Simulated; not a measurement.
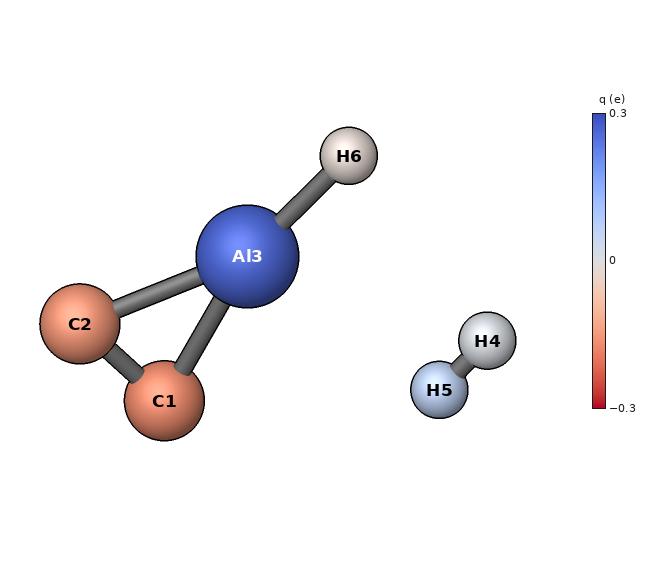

Atoms are coloured by their Mulliken charges. The computed structure is the end point of a PBE0-D4/def2-TZVP optimisation. No frequency run is at hand to confirm it as a minimum. Method: RKS PBE0-D4/def2-TZVP.

Give the Mulliken charges atom by atom.

| atom | value (e) |
| --- | --- |
| C1 | −0.16 |
| C2 | −0.15 |
| Al3 | 0.26 |
| H4 | 0.01 |
| H5 | 0.06 |
| H6 | −0.02 |

Mulliken values depend strongly on the basis set and can even reverse the polarity of a bond.

Time and hardware: the PBE0-D4/def2-TZVP run behind this (6 atoms in its input) took 62 s of wall time on 2 threads of Arm Neoverse V2. The host was shared, so the time is rough. The program was a development build.
